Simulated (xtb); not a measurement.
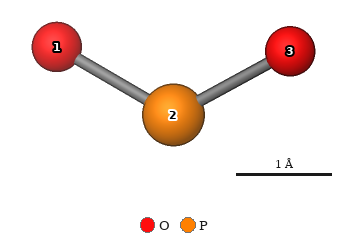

**Figure 1.** The structure as given in the input (ball-and-stick view, seen at a tilt; atoms are numbered from 1 in the order of the input).

PO2: geometry relaxation (part 1 of 2)

The run: geometry relaxation of PO2 (phosphorus dioxide), multiplicity 2, SMILES [O]P=O. Method and program: GFN2-xTB (xtb 6.7.1 later snapshot).

The geometry comes from this level: GFN2-xTB.

### The input (struc.xyz)
```
3

O      0.331710     1.226310     0.317670
P     -0.403940     0.077030    -0.212130
O      0.072230    -1.303340    -0.105540
```

Run as:
```bash
xtb struc.xyz -c 0 --uhf 1 --gfn 2 --opt vtight --parallel 1 | tee out.txt
```

### What the program printed
```
* xtb version 6.7.1
   ID    Z sym.   atoms
    1    8 O      1, 3
    2   15 P      2

           -------------------------------------------------
          |                Calculation Setup                |
           -------------------------------------------------

          program call               : xtb struc.xyz -c 0 --uhf 1 --gfn 2 --opt vtight --parallel 1
          coordinate file            : struc.xyz
          omp threads                :                     1

           -------------------------------------------------
          |                 G F N 2 - x T B                 |
           -------------------------------------------------

      * Hamiltonian:
        H0-scaling (s, p, d)           1.850000    2.230000    2.230000
        zeta-weighting                 0.500000
      * Dispersion:
        s8                             2.700000
        a1                             0.520000
        a2                             5.000000
        s9                             5.000000
      * Repulsion:
        kExp                           1.500000    1.000000
        rExp                           1.000000
      * Coulomb:
        alpha                          2.000000
        third order                    shell-resolved
        anisotropic                    true
        a3                             3.000000
        a5                             4.000000
        cn-shift                       1.200000
        cn-exp                         4.000000
        max-rad                        5.000000

          ...................................................
          :                      SETUP                      :
          :.................................................:
          :  # basis functions                  18          :
          :  # atomic orbitals                  17          :
          :  # shells                            7          :
          :  # electrons                        17          :
          :  max. iterations                   250          :
          :  Hamiltonian                  GFN2-xTB          :
          :  restarted?                      false          :
          :  GBSA solvation                  false          :
          :  PC potential                    false          :
          :  electronic temp.          300.0000000     K    :
          :  accuracy                    1.0000000          :
          :  -> integral cutoff          0.2500000E+02      :
          :  -> integral neglect         0.1000000E-07      :
          :  -> SCF convergence          0.1000000E-05 Eh   :
          :  -> wf. convergence          0.1000000E-03 e    :
          :  Broyden damping             0.4000000          :
          :  net charge                          0          :
          :  unpaired electrons                  1          :
          ...................................................

 iter      E             dE          RMSdq      gap      omega  full diag
   1    -10.5810682 -0.105811E+02  0.168E+01    4.26       0.0  T
   2    -10.6890772 -0.108009E+00  0.690E+00    3.54       1.0  T
   3    -10.6936596 -0.458240E-02  0.280E+00    3.20       1.0  T
   4    -10.6941913 -0.531757E-03  0.196E+00    3.31       1.0  T
   5    -10.6896056  0.458573E-02  0.236E+00    3.07       1.0  T
   6    -10.6952664 -0.566083E-02  0.176E-01    3.27       1.0  T
   7    -10.6952919 -0.254638E-04  0.505E-02    3.26       1.1  T
   8    -10.6952926 -0.738257E-06  0.251E-02    3.26       2.3  T
   9    -10.6952930 -0.307835E-06  0.160E-02    3.26       3.6  T
  10    -10.6952932 -0.225388E-06  0.133E-03    3.26      43.4  T
  11    -10.6952932 -0.160342E-08  0.694E-04    3.26      83.2  T
  12    -10.6952932 -0.374733E-09  0.137E-04    3.26     421.0  T

   *** convergence criteria satisfied after 12 iterations ***

         #    Occupation            Energy/Eh            Energy/eV
      -------------------------------------------------------------
         1        2.0000           -0.7506960             -20.4275
       ...           ...                  ...                  ...
         3        2.0000           -0.6215059             -16.9120
         4        2.0000           -0.5589651             -15.2102
         5        2.0000           -0.5571296             -15.1603
         6        2.0000           -0.5555652             -15.1177
         7        2.0000           -0.4974313             -13.5358
         8        2.0000           -0.4826537             -13.1337
         9        1.0000           -0.4221713             -11.4879 (HOMO)
        10                         -0.3024727              -8.2307 (LUMO)
        11                         -0.1215485              -3.3075
        12                          0.0075221               0.2047
        13                          0.0177760               0.4837
        14                          0.1389673               3.7815
       ...                                ...                  ...
        17                          1.0699350              29.1144
      -------------------------------------------------------------
                  HL-Gap            0.1196985 Eh            3.2572 eV
             Fermi-level           -0.4073672 Eh          -11.0850 eV

 SCC (total)                   0 d,  0 h,  0 min,  0.003 sec
 SCC setup                      ...        0 min,  0.000 sec (  2.966%)
 Dispersion                     ...        0 min,  0.000 sec (  0.790%)
 classical contributions        ...        0 min,  0.000 sec (  0.181%)
 integral evaluation            ...        0 min,  0.000 sec ( 12.864%)
 iterations                     ...        0 min,  0.002 sec ( 63.466%)
 molecular gradient             ...        0 min,  0.000 sec ( 16.448%)
 printout                       ...        0 min,  0.000 sec (  2.801%)

         :::::::::::::::::::::::::::::::::::::::::::::::::::::
         ::                     SUMMARY                     ::
         :::::::::::::::::::::::::::::::::::::::::::::::::::::
         :: total energy             -10.636281096136 Eh    ::
         :: gradient norm              0.000391215342 Eh/a0 ::
         :: HOMO-LUMO gap              3.257163239915 eV    ::
         ::.................................................::
         :: SCC energy               -10.695293178657 Eh    ::
         :: -> isotropic ES            0.034800677318 Eh    ::
         :: -> anisotropic ES          0.013861104902 Eh    ::
         :: -> anisotropic XC          0.000768754673 Eh    ::
         :: -> dispersion             -0.001177559835 Eh    ::
         :: repulsion energy           0.059012082521 Eh    ::
         :: add. restraining           0.000000000000 Eh    ::
         :: total charge               0.000000000000 e     ::
         :::::::::::::::::::::::::::::::::::::::::::::::::::::

      -----------------------------------------------------------
     |                   =====================                   |
     |                        A N C O P T                        |
     |                   =====================                   |
     |               Approximate Normal Coordinate               |
     |                Rational Function Optimizer                |
      -----------------------------------------------------------

          ...................................................
          :                      SETUP                      :
          :.................................................:
          :   optimization level         verytight          :
          :   max. optcycles                   200          :
          :   ANC micro-cycles                  20          :
          :   degrees of freedom                 3          :
          :.................................................:
          :   RF solver                   davidson          :
          :   write xtbopt.log                true          :
          :   linear?                        false          :
          :   energy convergence         0.1000000E-06 Eh   :
          :   grad. convergence          0.2000000E-03 Eh/α :
          :   maximum RF displ.          1.0000000          :
          :   Hlow (freq-cutoff)         0.1000000E-01      :
          :   Hmax (freq-cutoff)         5.0000000          :
          :   S6 in model hess.         20.0000000          :
          ...................................................

generating ANC from exact Hessian ...
Using Lindh-Hessian (1995)
 Shifting diagonal of input Hessian by    0.0000000000000000
 Lowest  eigenvalues of input Hessian
    0.000000    0.000000    0.000000    0.000000    0.000000    0.000000
    0.562391    1.948535    3.046710
 Highest eigenvalues
    0.000000    0.000000    0.000000    0.562391    1.948535    3.046710

........................................................................
.............................. CYCLE    1 ..............................
........................................................................

 iter      E             dE          RMSdq      gap      omega  full diag
   1    -10.6952932 -0.106953E+02  0.492E-05    3.26       0.0  T
   2    -10.6952932 -0.230393E-11  0.810E-06    3.26    7130.7  T
   3    -10.6952932 -0.124345E-13  0.427E-06    3.26   13523.4  T
     SCC iter.                  ...        0 min,  0.001 sec
     gradient                   ...        0 min,  0.000 sec
 * total energy  :   -10.6362811 Eh     change       -0.1919176E-10 Eh
   gradient norm :     0.0003914 Eh/α   predicted     0.0000000E+00 (-100.00%)
   displ. norm   :     0.0005355 α      lambda       -0.1074335E-06
   maximum displ.:     0.0005026 α      in ANC's #1, #3, #2, ...

........................................................................
.............................. CYCLE    2 ..............................
........................................................................

 iter      E             dE          RMSdq      gap      omega  full diag
   1    -10.6952486 -0.106952E+02  0.471E-03    3.26       0.0  T
   2    -10.6952486 -0.390624E-08  0.322E-03    3.26      17.9  T
   3    -10.6952486 -0.267285E-09  0.182E-03    3.26      31.8  T
   4    -10.6952486 -0.326273E-08  0.373E-04    3.26     154.8  T
   5    -10.6952486 -0.461728E-10  0.751E-05    3.26     768.3  T
     SCC iter.                  ...        0 min,  0.001 sec
     gradient                   ...        0 min,  0.000 sec
 * total energy  :   -10.6362812 Eh     change       -0.1068064E-06 Eh
   gradient norm :     0.0001376 Eh/α   predicted    -0.5237286E-07 ( -50.96%)
   displ. norm   :     0.0004190 α      lambda       -0.3183539E-07
   maximum displ.:     0.0004076 α      in ANC's #1, #3, #2, ...

........................................................................
.............................. CYCLE    3 ..............................
........................................................................

 iter      E             dE          RMSdq      gap      omega  full diag
   1    -10.6952356 -0.106952E+02  0.385E-03    3.26       0.0  T
   2    -10.6952356 -0.145326E-08  0.257E-03    3.26      22.5  T
   3    -10.6952356  0.178182E-08  0.147E-03    3.26      39.3  T
   4    -10.6952356 -0.299721E-08  0.282E-04    3.26     204.6  T
   5    -10.6952356 -0.175913E-10  0.780E-05    3.26     740.1  T
     SCC iter.                  ...        0 min,  0.001 sec
     gradient                   ...        0 min,  0.000 sec
 * total energy  :   -10.6362812 Eh     change       -0.2692712E-07 Eh
   gradient norm :     0.0000706 Eh/α   predicted    -0.1527331E-07 ( -43.28%)
   displ. norm   :     0.0001484 α      lambda       -0.4937140E-08
   maximum displ.:     0.0001375 α      in ANC's #1, #2, #3, ...
```

Cost: the xtb run behind this (3 atoms in its input) needed 0.03 s of wall time on one thread of Arm Neoverse N1. The host was shared with other jobs, which can slow a run.
